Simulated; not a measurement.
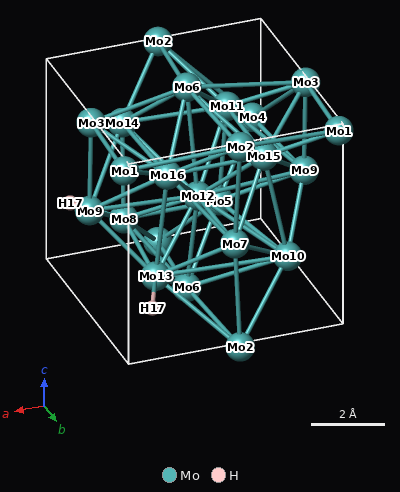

**Figure 1.** The starting structure (ball-and-stick view of the cell of the calculation, seen at an oblique angle; atoms are numbered from 1 in the order of the input). An atom can appear more than once, as a periodic image.

Molecular dynamics of Mo16H (part 1 of 3)

- system: Mo16H (defect cell, 17 atoms in the cell)
- method: DFT LDA, scalar-relativistic, plane waves, PAW, no spin polarisation

It belongs to a series of runs on one base structure; here: dynamics from the last frame of the run before. Figures and captions count atoms from 1; the log counts them from 0 in places.

Input file:
```yaml
crystal:
  lattice:
    - [6.3, 0.0, 0.0]
    - [0.0, 6.3, 0.0]
    - [0.0, 0.0, 6.3]
  atoms:
    - { symbol: Mo, position: [0.0027536, -0.04407538, -0.05689314] }
    - { symbol: Mo, position: [0.4808989, 0.00385403, -0.01611987] }
    - { symbol: Mo, position: [-0.01673247, 0.5011418, -0.05867339] }
    - { symbol: Mo, position: [0.05961073, 0.05130603, 0.54497225] }
    - { symbol: Mo, position: [0.29700203, 0.26528779, 0.28903093] }
    - { symbol: Mo, position: [0.52638879, 0.47202433, 0.01095987] }
    - { symbol: Mo, position: [0.48735553, -0.04273387, 0.47569604] }
    - { symbol: Mo, position: [0.74536506, 0.27772632, 0.29556917] }
    - { symbol: Mo, position: [-0.00522745, 0.51145845, 0.50935446] }
    - { symbol: Mo, position: [0.17287552, 0.77811517, 0.25616795] }
    - { symbol: Mo, position: [0.26650667, 0.28214054, 0.76323401] }
    - { symbol: Mo, position: [0.49604086, 0.52530429, 0.4899722] }
    - { symbol: Mo, position: [0.76324247, 0.70998293, 0.23949021] }
    - { symbol: Mo, position: [0.73458224, 0.22961597, 0.74842319] }
    - { symbol: Mo, position: [0.27425267, 0.75277017, 0.76393493] }
    - { symbol: Mo, position: [0.71771372, 0.7357815, 0.74932728] }
    - { symbol: H, position: [-0.11662979, -0.01530278, 0.24812706] }
basis:
  ecutwfc: 420.0
kpoints:
  mp_grid: { grid: [2, 2, 2] }
hamiltonian:
  xc: lda
scf:
  occupations: { method: fermi_dirac, width: 0.05 }
  lower_state_search: "off"
md:
  timestep: 0.5
  n_steps: 300
  ensemble: nvt_langevin
  temperature: 840.0
  initial_velocities: maxwell_boltzmann
  seed: 359321
  friction: 0.05
```

Launch command:
```bash
dft run input.yaml --threads 2 --pin off --max-ram 5120MiB --backend cpu --events-out ev --progress --plain --runs-dir out
```

The program's output:
```
Warning: md: disabling space-group detection — thermal motion breaks the input geometry's symmetry, so no spatial operation reduces the k-mesh or symmetrises the density; time reversal is kept, so that k and −k are solved as one point where they differ and the mesh holds both, and exact exchange and, on two spinor components, a DFT+U term hold to it where the run has them: on two components no moment then forms, and a state that bears one, which a typed moment (crystal.atoms[].spin; refused beside efield: under a hybrid functional) reaches, can lie lower, under hf by electronvolts; crystal.symmetry.detect: false (a key that needs symmetry detection or time reversal refuses this as the deck is read) with time_reversal: false beside it drops time reversal too
Engine: dft, x86_64-unknown-linux-gnu
Pseudopotentials: kind: paw
Pseudopotential: Mo, paw, valence charge 14, recommended cutoff 420 eV (normal), Mo.paw
Pseudopotential: H, paw, valence charge 1, recommended cutoff 420 eV (normal), H.paw
Functional definition: SPW92
  exchange = slater_x
  correlation = pw_c
Crystal: 17 atoms, lattice volume = 250.047 Å³
Basis set: ecut = 420 eV, 4945 PW (Γ)
Bands: 135, of which v1, the nominal top of the filled ones, is band 113 counted from 1 (112 counted from 0)
Symmetry: 1 space group operations
k-points: 8
Non-local potential: Mo, projectors of the file, l = 0: 3, l = 1: 2, l = 2: 2, l = 3: 1
Non-local potential: H, projectors of the file, l = 0: 2, l = 1: 1
PAW form: soft (Blöchl's): semilocal exchange-correlation on the pseudo side does not see the compensation charge
PAW frozen core: Mo, regenerated for the run's functional, and the local potential with it (the file was generated under x = pbe(κ = 0.804, μ = 0.2195149727645171), c = pbe(β = 0.06672455060314922))
PAW one-centre angular grid: Mo, 590 points (default); XC on 64 Gauss nodes
PAW one-centre angular grid: H, 110 points (default); XC on 64 Gauss nodes
Initial density: superposition of atomic densities (neutral atoms: chi_scale 0, normalization atom), corrected by the library's trained network
Initial wavefunctions: pseudopotential atomic-orbital guess
Functional: x = slater, c = lda
SCF iter   1: F=—  HF=-77494.148786 eV  |F-HF|=—  |Δ(HF+E_count)|=         —  Δρ=1.09e-2  dr2=3.78e-1  ethr=1.77e-3  ⟨swp⟩=4.4  Hψ=3557  notcnv=0  defer=19
preconditioner: auto → Kerker (q_TF=auto, 2.681 Å⁻¹)  [metal: Δε(μ)=0.039 eV  Ē_g=4.318 eV  σ=0.050 eV  W_gap=0.19  n_scr=80 (ndim 8)  ℏωp=23.1 eV  f_vac=0.000  D(μ)=13.46/eV (n_scr^D=122)]
SCF iter   2: F=—  HF=-77494.117465 eV  |F-HF|=—  |Δ(HF+E_count)|=   3.13e-2  Δρ=5.81e-3  dr2=9.54e-2  ethr=1.68e-4  ⟨swp⟩=1.0  Hψ=1248  notcnv=0  defer=28
SCF iter   3: F=—  HF=-77494.105167 eV  |F-HF|=—  |Δ(HF+E_count)|=   1.23e-2  Δρ=7.12e-4  dr2=1.29e-3  ethr=4.24e-5  ⟨swp⟩=2.0  Hψ=1360  notcnv=0  defer=28
SCF iter   4: F=—  HF=-77494.104979 eV  |F-HF|=—  |Δ(HF+E_count)|=   1.87e-4  Δρ=1.23e-4  dr2=4.41e-5  ethr=5.73e-7  ⟨swp⟩=2.0  Hψ=1408  notcnv=0  defer=28
SCF iter   5: F=—  HF=-77494.104980 eV  |F-HF|=—  |Δ(HF+E_count)|=   1.01e-6  Δρ=2.57e-5  dr2=2.27e-6  ethr=1.96e-8  ⟨swp⟩=2.0  Hψ=1418  notcnv=0  defer=28
SCF iter   6: F=—  HF=-77494.104732 eV  |F-HF|=—  |Δ(HF+E_count)|=   2.48e-4  Δρ=6.08e-6  dr2=1.31e-7  ethr=1.01e-9  ⟨swp⟩=2.0  Hψ=1429  notcnv=0  defer=28
SCF iter   7: F=-77494.104732 eV  HF=-77494.104732 eV  |F-HF|=4.10e-9  |Δ(HF+E_count)|=   2.82e-8  Δρ=1.34e-6  dr2=7.00e-9  ethr=7.56e-12  ⟨swp⟩=4.0  Hψ=3321  notcnv=0
SCF 1 converged in 7 iterations: F = -77494.104732 eV  dr2 = 7.00e-9
  greatest PAW one-centre occupation: 0.999 electrons in one spin orbital (limit 2), on the Mo atom at site 11 (counted from 0), in its partial waves of l = 0
md step     0: t =     0.00 fs  T =   790.6 K  F+E_penalty+E_count = -77494.10473196 eV  E_kin = 1.737254 eV  (7 SCF iters)
Initial density: handed on by an earlier stage of this run
Initial wavefunctions: those handed on with the density
iter 1 solved again at ethr=3.95e-7 eV; its pass at ethr=3.10e-3 eV (dr2=8.88e-4 eV) is discarded
SCF iter   1: F=—  HF=-77494.123061 eV  |F-HF|=—  |Δ(HF+E_count)|=         —  Δρ=5.90e-4  dr2=8.67e-4  ethr=3.95e-7  ⟨swp⟩=3.4  Hψ=4575  notcnv=0  defer=1
preconditioner: auto → Kerker (q_TF=auto, 2.681 Å⁻¹)  [metal: Δε(μ)=0.022 eV  Ē_g=4.320 eV  σ=0.050 eV  W_gap=0.11  n_scr=80 (ndim 8)  ℏωp=23.1 eV  f_vac=0.000  D(μ)=13.92/eV (n_scr^D=146)]
SCF iter   2: F=—  HF=-77494.122952 eV  |F-HF|=—  |Δ(HF+E_count)|=   1.09e-4  Δρ=3.39e-4  dr2=2.94e-4  ethr=3.85e-7  ⟨swp⟩=1.2  Hψ=1082  notcnv=0
SCF iter   3: F=—  HF=-77494.122892 eV  |F-HF|=—  |Δ(HF+E_count)|=   5.97e-5  Δρ=3.50e-5  dr2=3.29e-6  ethr=1.30e-7  ⟨swp⟩=2.0  Hψ=1469  notcnv=0
SCF iter   4: F=—  HF=-77494.122653 eV  |F-HF|=—  |Δ(HF+E_count)|=   2.39e-4  Δρ=6.26e-6  dr2=1.80e-7  ethr=1.46e-9  ⟨swp⟩=2.1  Hψ=1487  notcnv=0
iter 5 did not close the SCF: its close was put off for the readings that it lacked (scf_convergence_deferred on its scf_iter line)
SCF iter   5: F=-77494.122653 eV  HF=-77494.122653 eV  |F-HF|=8.72e-9  |Δ(HF+E_count)|=   2.24e-8  Δρ=2.02e-6  dr2=1.31e-8  ethr=8.02e-11  ⟨swp⟩=2.0  Hψ=1482  notcnv=0
SCF iter   6: F=-77494.122653 eV  HF=-77494.122653 eV  |F-HF|=4.51e-10  |Δ(HF+E_count)|=   2.26e-9  Δρ=4.08e-7  dr2=6.96e-10  ethr=5.84e-12  ⟨swp⟩=2.9  Hψ=3556  notcnv=0
SCF 2 converged in 6 iterations: F = -77494.122653 eV  dr2 = 6.96e-10
md step     1: t =     0.50 fs  T =   869.0 K  F+E_penalty+E_count = -77494.12265330 eV  E_kin = 1.909636 eV  (6 SCF iters)
[... from here on the SCF iterations and repeated set-up lines of each step are left out, up to the last step ...]
SCF 3 converged in 6 iterations: F = -77494.144548 eV  dr2 = 6.53e-10
md step     2: t =     1.00 fs  T =   820.3 K  F+E_penalty+E_count = -77494.14454769 eV  E_kin = 1.802503 eV  (6 SCF iters)
md step     3: t =     1.50 fs  T =   921.8 K  F+E_penalty+E_count = -77494.17267366 eV  E_kin = 2.025599 eV  (6 SCF iters)
md step     4: t =     2.00 fs  T =   960.4 K  F+E_penalty+E_count = -77494.20284493 eV  E_kin = 2.110372 eV  (6 SCF iters)
md step     5: t =     2.50 fs  T =   987.2 K  F+E_penalty+E_count = -77494.23160300 eV  E_kin = 2.169386 eV  (4 SCF iters)
md step     6: t =     3.00 fs  T =   918.8 K  F+E_penalty+E_count = -77494.25817091 eV  E_kin = 2.019063 eV  (4 SCF iters)
md step     7: t =     3.50 fs  T =   886.5 K  F+E_penalty+E_count = -77494.28171081 eV  E_kin = 1.947913 eV  (4 SCF iters)
md step     8: t =     4.00 fs  T =   913.5 K  F+E_penalty+E_count = -77494.30656998 eV  E_kin = 2.007358 eV  (4 SCF iters)
md step     9: t =     4.50 fs  T =   994.2 K  F+E_penalty+E_count = -77494.33563887 eV  E_kin = 2.184624 eV  (5 SCF iters)
md step    10: t =     5.00 fs  T =   965.2 K  F+E_penalty+E_count = -77494.36446030 eV  E_kin = 2.120917 eV  (6 SCF iters)
md step    11: t =     5.50 fs  T =   907.7 K  F+E_penalty+E_count = -77494.38989368 eV  E_kin = 1.994534 eV  (4 SCF iters)
md step    12: t =     6.00 fs  T =   981.3 K  F+E_penalty+E_count = -77494.41410047 eV  E_kin = 2.156367 eV  (4 SCF iters)
md step    13: t =     6.50 fs  T =  1075.8 K  F+E_penalty+E_count = -77494.43957335 eV  E_kin = 2.363969 eV  (4 SCF iters)
md step    14: t =     7.00 fs  T =  1137.6 K  F+E_penalty+E_count = -77494.46696540 eV  E_kin = 2.499773 eV  (4 SCF iters)
md step    15: t =     7.50 fs  T =  1145.2 K  F+E_penalty+E_count = -77494.49273466 eV  E_kin = 2.516518 eV  (4 SCF iters)
md step    16: t =     8.00 fs  T =  1059.3 K  F+E_penalty+E_count = -77494.51600611 eV  E_kin = 2.327793 eV  (4 SCF iters)
md step    17: t =     8.50 fs  T =  1045.7 K  F+E_penalty+E_count = -77494.53932309 eV  E_kin = 2.297810 eV  (4 SCF iters)
md step    18: t =     9.00 fs  T =   980.5 K  F+E_penalty+E_count = -77494.56337927 eV  E_kin = 2.154662 eV  (4 SCF iters)
md step    19: t =     9.50 fs  T =   988.2 K  F+E_penalty+E_count = -77494.58740556 eV  E_kin = 2.171467 eV  (4 SCF iters)
md step    20: t =    10.00 fs  T =   950.1 K  F+E_penalty+E_count = -77494.61141018 eV  E_kin = 2.087718 eV  (6 SCF iters)
md step    21: t =    10.50 fs  T =  1079.5 K  F+E_penalty+E_count = -77494.63550220 eV  E_kin = 2.372084 eV  (4 SCF iters)
md step    22: t =    11.00 fs  T =   969.7 K  F+E_penalty+E_count = -77494.65733549 eV  E_kin = 2.130755 eV  (4 SCF iters)
md step    23: t =    11.50 fs  T =   924.1 K  F+E_penalty+E_count = -77494.67624294 eV  E_kin = 2.030640 eV  (4 SCF iters)
md step    24: t =    12.00 fs  T =   898.7 K  F+E_penalty+E_count = -77494.69168628 eV  E_kin = 1.974922 eV  (5 SCF iters)
md step    25: t =    12.50 fs  T =   864.1 K  F+E_penalty+E_count = -77494.70696980 eV  E_kin = 1.898777 eV  (4 SCF iters)
md step    26: t =    13.00 fs  T =   825.3 K  F+E_penalty+E_count = -77494.72373505 eV  E_kin = 1.813588 eV  (4 SCF iters)
md step    27: t =    13.50 fs  T =   824.3 K  F+E_penalty+E_count = -77494.74205958 eV  E_kin = 1.811366 eV  (5 SCF iters)
md step    28: t =    14.00 fs  T =   844.6 K  F+E_penalty+E_count = -77494.76079237 eV  E_kin = 1.855877 eV  (4 SCF iters)
md step    29: t =    14.50 fs  T =   753.3 K  F+E_penalty+E_count = -77494.77549861 eV  E_kin = 1.655273 eV  (4 SCF iters)
md step    30: t =    15.00 fs  T =   769.1 K  F+E_penalty+E_count = -77494.78774178 eV  E_kin = 1.690018 eV  (6 SCF iters)
md step    31: t =    15.50 fs  T =   780.7 K  F+E_penalty+E_count = -77494.79997058 eV  E_kin = 1.715510 eV  (5 SCF iters)
md step    32: t =    16.00 fs  T =   808.2 K  F+E_penalty+E_count = -77494.81267793 eV  E_kin = 1.776010 eV  (4 SCF iters)
md step    33: t =    16.50 fs  T =   768.0 K  F+E_penalty+E_count = -77494.82775408 eV  E_kin = 1.687605 eV  (4 SCF iters)
md step    34: t =    17.00 fs  T =   791.3 K  F+E_penalty+E_count = -77494.84619288 eV  E_kin = 1.738739 eV  (4 SCF iters)
md step    35: t =    17.50 fs  T =   836.5 K  F+E_penalty+E_count = -77494.87072743 eV  E_kin = 1.838155 eV  (4 SCF iters)
md step    36: t =    18.00 fs  T =   794.5 K  F+E_penalty+E_count = -77494.90460878 eV  E_kin = 1.745776 eV  (4 SCF iters)
md step    37: t =    18.50 fs  T =   800.8 K  F+E_penalty+E_count = -77494.94320354 eV  E_kin = 1.759753 eV  (4 SCF iters)
md step    38: t =    19.00 fs  T =   845.0 K  F+E_penalty+E_count = -77494.98873962 eV  E_kin = 1.856835 eV  (4 SCF iters)
md step    39: t =    19.50 fs  T =   889.6 K  F+E_penalty+E_count = -77495.04006089 eV  E_kin = 1.954843 eV  (4 SCF iters)
md step    40: t =    20.00 fs  T =   877.1 K  F+E_penalty+E_count = -77495.09342809 eV  E_kin = 1.927343 eV  (6 SCF iters)
md step    41: t =    20.50 fs  T =   862.6 K  F+E_penalty+E_count = -77495.14831629 eV  E_kin = 1.895400 eV  (4 SCF iters)
md step    42: t =    21.00 fs  T =   891.3 K  F+E_penalty+E_count = -77495.19981703 eV  E_kin = 1.958610 eV  (4 SCF iters)
md step    43: t =    21.50 fs  T =   866.8 K  F+E_penalty+E_count = -77495.24903369 eV  E_kin = 1.904740 eV  (4 SCF iters)
md step    44: t =    22.00 fs  T =   908.1 K  F+E_penalty+E_count = -77495.29564258 eV  E_kin = 1.995543 eV  (4 SCF iters)
md step    45: t =    22.50 fs  T =   874.7 K  F+E_penalty+E_count = -77495.33380950 eV  E_kin = 1.921991 eV  (4 SCF iters)
md step    46: t =    23.00 fs  T =   924.2 K  F+E_penalty+E_count = -77495.36457418 eV  E_kin = 2.030943 eV  (4 SCF iters)
md step    47: t =    23.50 fs  T =   971.7 K  F+E_penalty+E_count = -77495.39240042 eV  E_kin = 2.135215 eV  (4 SCF iters)
md step    48: t =    24.00 fs  T =  1050.6 K  F+E_penalty+E_count = -77495.42103162 eV  E_kin = 2.308597 eV  (4 SCF iters)
md step    49: t =    24.50 fs  T =  1060.5 K  F+E_penalty+E_count = -77495.44843485 eV  E_kin = 2.330269 eV  (4 SCF iters)
md step    50: t =    25.00 fs  T =  1068.4 K  F+E_penalty+E_count = -77495.47353319 eV  E_kin = 2.347744 eV  (6 SCF iters)
md step    51: t =    25.50 fs  T =   975.4 K  F+E_penalty+E_count = -77495.49823534 eV  E_kin = 2.143345 eV  (4 SCF iters)
md step    52: t =    26.00 fs  T =   953.7 K  F+E_penalty+E_count = -77495.52204960 eV  E_kin = 2.095591 eV  (4 SCF iters)
md step    53: t =    26.50 fs  T =  1041.1 K  F+E_penalty+E_count = -77495.54895940 eV  E_kin = 2.287668 eV  (4 SCF iters)
md step    54: t =    27.00 fs  T =  1010.8 K  F+E_penalty+E_count = -77495.58041472 eV  E_kin = 2.221082 eV  (4 SCF iters)
md step    55: t =    27.50 fs  T =   926.6 K  F+E_penalty+E_count = -77495.61242063 eV  E_kin = 2.036103 eV  (4 SCF iters)
md step    56: t =    28.00 fs  T =   903.9 K  F+E_penalty+E_count = -77495.64557003 eV  E_kin = 1.986305 eV  (4 SCF iters)
md step    57: t =    28.50 fs  T =   969.8 K  F+E_penalty+E_count = -77495.67988846 eV  E_kin = 2.131026 eV  (4 SCF iters)
md step    58: t =    29.00 fs  T =   936.4 K  F+E_penalty+E_count = -77495.71487443 eV  E_kin = 2.057572 eV  (4 SCF iters)
md step    59: t =    29.50 fs  T =   872.5 K  F+E_penalty+E_count = -77495.75056026 eV  E_kin = 1.917221 eV  (5 SCF iters)
md step    60: t =    30.00 fs  T =   936.3 K  F+E_penalty+E_count = -77495.78529711 eV  E_kin = 2.057440 eV  (6 SCF iters)
md step    61: t =    30.50 fs  T =   930.9 K  F+E_penalty+E_count = -77495.81932729 eV  E_kin = 2.045624 eV  (4 SCF iters)
md step    62: t =    31.00 fs  T =   884.8 K  F+E_penalty+E_count = -77495.85345914 eV  E_kin = 1.944175 eV  (4 SCF iters)
md step    63: t =    31.50 fs  T =   923.2 K  F+E_penalty+E_count = -77495.89080969 eV  E_kin = 2.028723 eV  (4 SCF iters)
md step    64: t =    32.00 fs  T =   952.2 K  F+E_penalty+E_count = -77495.93060183 eV  E_kin = 2.092373 eV  (4 SCF iters)
md step    65: t =    32.50 fs  T =   973.8 K  F+E_penalty+E_count = -77495.97217179 eV  E_kin = 2.139892 eV  (4 SCF iters)
md step    66: t =    33.00 fs  T =  1138.6 K  F+E_penalty+E_count = -77496.01690410 eV  E_kin = 2.501969 eV  (4 SCF iters)
md step    67: t =    33.50 fs  T =  1160.3 K  F+E_penalty+E_count = -77496.06083117 eV  E_kin = 2.549565 eV  (4 SCF iters)
md step    68: t =    34.00 fs  T =  1122.0 K  F+E_penalty+E_count = -77496.10029957 eV  E_kin = 2.465491 eV  (4 SCF iters)
md step    69: t =    34.50 fs  T =  1097.8 K  F+E_penalty+E_count = -77496.13755740 eV  E_kin = 2.412383 eV  (4 SCF iters)
md step    70: t =    35.00 fs  T =  1172.6 K  F+E_penalty+E_count = -77496.17663017 eV  E_kin = 2.576799 eV  (6 SCF iters)
md step    71: t =    35.50 fs  T =  1147.9 K  F+E_penalty+E_count = -77496.21842470 eV  E_kin = 2.522422 eV  (4 SCF iters)
md step    72: t =    36.00 fs  T =  1256.3 K  F+E_penalty+E_count = -77496.26265838 eV  E_kin = 2.760591 eV  (4 SCF iters)
md step    73: t =    36.50 fs  T =  1222.0 K  F+E_penalty+E_count = -77496.30803461 eV  E_kin = 2.685209 eV  (4 SCF iters)
md step    74: t =    37.00 fs  T =  1189.6 K  F+E_penalty+E_count = -77496.35346745 eV  E_kin = 2.613972 eV  (4 SCF iters)
md step    75: t =    37.50 fs  T =  1186.6 K  F+E_penalty+E_count = -77496.39923246 eV  E_kin = 2.607359 eV  (4 SCF iters)
md step    76: t =    38.00 fs  T =  1186.7 K  F+E_penalty+E_count = -77496.44637993 eV  E_kin = 2.607581 eV  (4 SCF iters)
md step    77: t =    38.50 fs  T =  1163.7 K  F+E_penalty+E_count = -77496.49206791 eV  E_kin = 2.557131 eV  (4 SCF iters)
md step    78: t =    39.00 fs  T =  1150.6 K  F+E_penalty+E_count = -77496.53556192 eV  E_kin = 2.528261 eV  (4 SCF iters)
md step    79: t =    39.50 fs  T =  1187.5 K  F+E_penalty+E_count = -77496.57917339 eV  E_kin = 2.609496 eV  (4 SCF iters)
md step    80: t =    40.00 fs  T =  1199.3 K  F+E_penalty+E_count = -77496.62177946 eV  E_kin = 2.635431 eV  (6 SCF iters)
md step    81: t =    40.50 fs  T =  1121.1 K  F+E_penalty+E_count = -77496.66432679 eV  E_kin = 2.463635 eV  (4 SCF iters)
md step    82: t =    41.00 fs  T =  1097.9 K  F+E_penalty+E_count = -77496.70483969 eV  E_kin = 2.412587 eV  (4 SCF iters)
md step    83: t =    41.50 fs  T =  1171.8 K  F+E_penalty+E_count = -77496.74427033 eV  E_kin = 2.574923 eV  (4 SCF iters)
md step    84: t =    42.00 fs  T =  1229.6 K  F+E_penalty+E_count = -77496.78222694 eV  E_kin = 2.701857 eV  (4 SCF iters)
md step    85: t =    42.50 fs  T =  1284.4 K  F+E_penalty+E_count = -77496.81742887 eV  E_kin = 2.822427 eV  (4 SCF iters)
md step    86: t =    43.00 fs  T =  1287.2 K  F+E_penalty+E_count = -77496.84988822 eV  E_kin = 2.828493 eV  (4 SCF iters)
md step    87: t =    43.50 fs  T =  1281.0 K  F+E_penalty+E_count = -77496.87843316 eV  E_kin = 2.815003 eV  (4 SCF iters)
md step    88: t =    44.00 fs  T =  1350.3 K  F+E_penalty+E_count = -77496.90911501 eV  E_kin = 2.967186 eV  (4 SCF iters)
md step    89: t =    44.50 fs  T =  1290.6 K  F+E_penalty+E_count = -77496.94065558 eV  E_kin = 2.835918 eV  (4 SCF iters)
md step    90: t =    45.00 fs  T =  1332.1 K  F+E_penalty+E_count = -77496.96976140 eV  E_kin = 2.927280 eV  (6 SCF iters)
md step    91: t =    45.50 fs  T =  1228.7 K  F+E_penalty+E_count = -77496.99615923 eV  E_kin = 2.700073 eV  (4 SCF iters)
md step    92: t =    46.00 fs  T =  1145.8 K  F+E_penalty+E_count = -77497.02687139 eV  E_kin = 2.517746 eV  (4 SCF iters)
```

The LDA dynamics run behind this (17 atoms in its input) took 21 min of wall time on 2 threads of Intel Xeon Platinum 8259CL (Skylake/Cascade Lake), with a peak memory of 0.93 GiB. The host was shared, so the time is rough. The program was a development build.
